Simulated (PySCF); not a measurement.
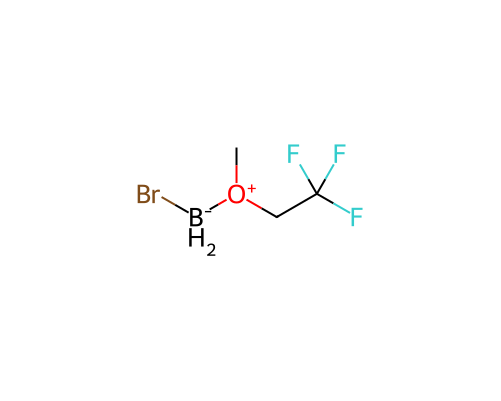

Skeletal drawing of a molecule.

Write the SMILES.

C[O+]([BH2-]Br)CC(F)(F)F

Give the formula, hydrogens included.

C3H7BBrF3O.

An optimisation with GFN2-xTB gave a structure of which point group?

C1. Other conformers may differ.

The parts below concern this one geometry. Atoms keep their numbers from picture to picture. Computed geometry: GFN2-xTB optimisation. No frequency run is at hand to confirm it as a minimum.

## NMR shielding

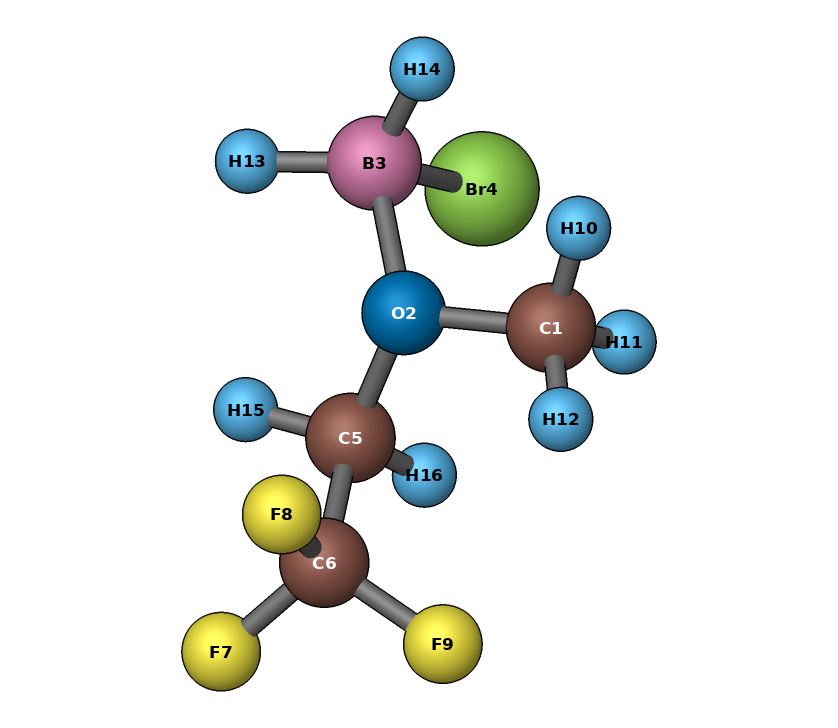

No frequency run is at hand to confirm it as a minimum. Method: GIAO PBE0/pcSseg-1 NMR shielding, non-relativistic, gas phase (PySCF 2.14.0). Principal shieldings σ11 ≤ σ22 ≤ σ33, span Ω = σ33 − σ11, skew κ = 3(σiso − σ22)/Ω.

Give the shielding tensors of the B atoms.

| atom | σ11 | σ22 | σ33 | σiso | Ω | κ |
| --- | --- | --- | --- | --- | --- | --- |
| B3 | 68.3 | 73.7 | 123.8 | 88.6 | 55.5 | 0.80 |

Shieldings and span in ppm.

## Bond orders

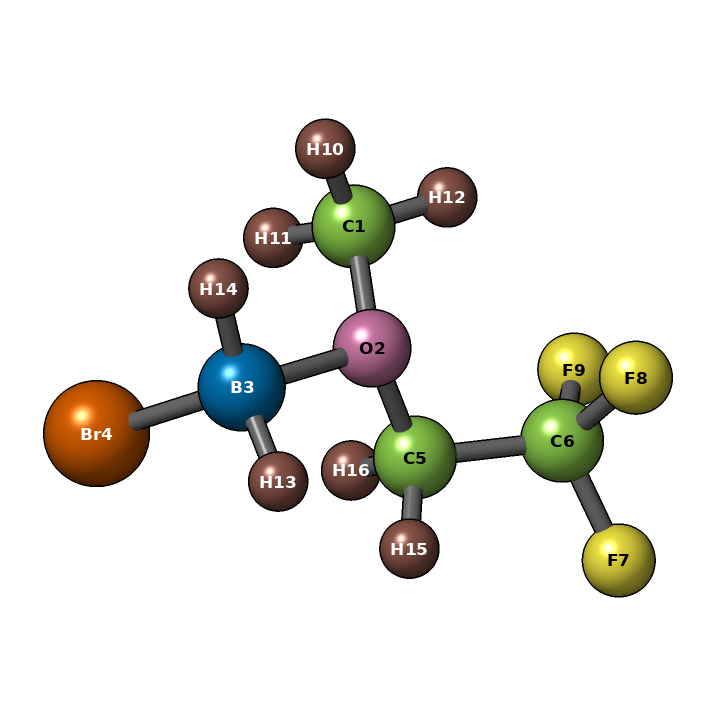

Every bond is drawn as one stick. No frequency run is at hand to confirm it as a minimum. Computed with PBE0/pcSseg-1 (PySCF 2.14.0).

Which bond between heavy atoms has the lowest Mayer bond order?

O2–B3, 0.44, at 1.650 Å.

List the Mayer bond orders of C1–O2, O2–B3, O2–C5, B3–Br4, C5–C6, C6–F7, C6–F8, C6–F9 (bonds between heavy atoms, one of each equivalent set).

```json
{"bond": "C1–O2", "Mayer order": "0.81", "length (Å)": "1.431"}
{"bond": "O2–B3", "Mayer order": "0.44", "length (Å)": "1.650"}
{"bond": "O2–C5", "Mayer order": "0.83", "length (Å)": "1.415"}
{"bond": "B3–Br4", "Mayer order": "0.91", "length (Å)": "1.963"}
{"bond": "C5–C6", "Mayer order": "1.00", "length (Å)": "1.534"}
{"bond": "C6–F7", "Mayer order": "1.01", "length (Å)": "1.334"}
{"bond": "C6–F8", "Mayer order": "1.02", "length (Å)": "1.335"}
{"bond": "C6–F9", "Mayer order": "0.99", "length (Å)": "1.341"}
```

## Charges

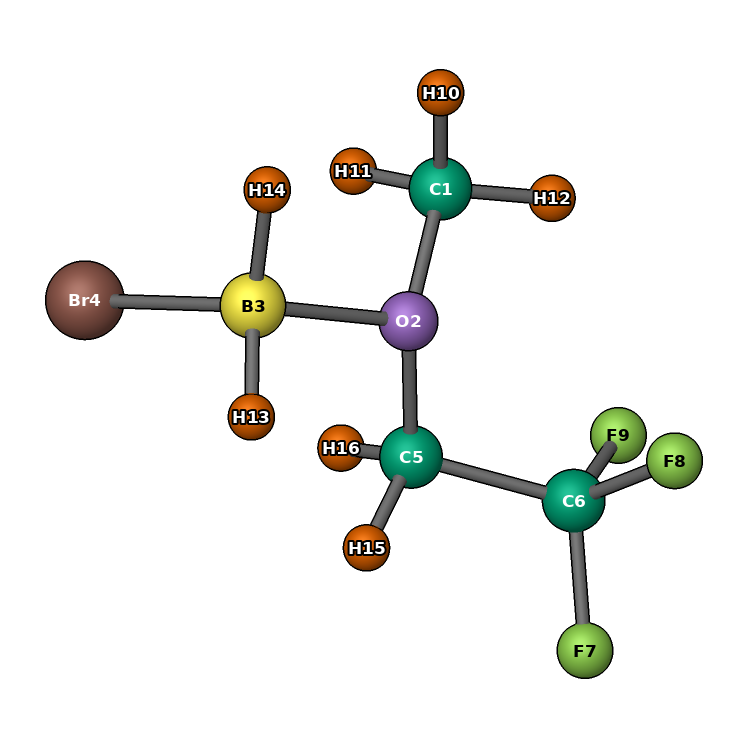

The questions are on Hirshfeld charges. No frequency run is at hand to confirm it as a minimum. Method: PBE0/pcSseg-1, gas phase (PySCF 2.14.0).

List the Hirshfeld charges.

| atom | value (e) |
| --- | --- |
| C1 | −0.02 |
| O2 | 0.02 |
| B3 | 0.01 |
| Br4 | −0.14 |
| C5 | 0.00 |
| C6 | 0.26 |
| F7 | −0.08 |
| F8 | −0.08 |
| F9 | −0.08 |
| H10 | 0.07 |
| H11 | 0.05 |
| H12 | 0.05 |
| H13 | −0.08 |
| H14 | −0.08 |
| H15 | 0.07 |
| H16 | 0.05 |

The geometry is semi-empirical. Around B, Br such bond lengths and angles can be off by a tenth of an ångström or more and by several degrees, and values that hang on the shape move with them.

Time and hardware: the PBE0/pcSseg-1 NMR shielding run behind this (16 atoms in its input) took 66 s (wall time) on one thread (processor not recorded).
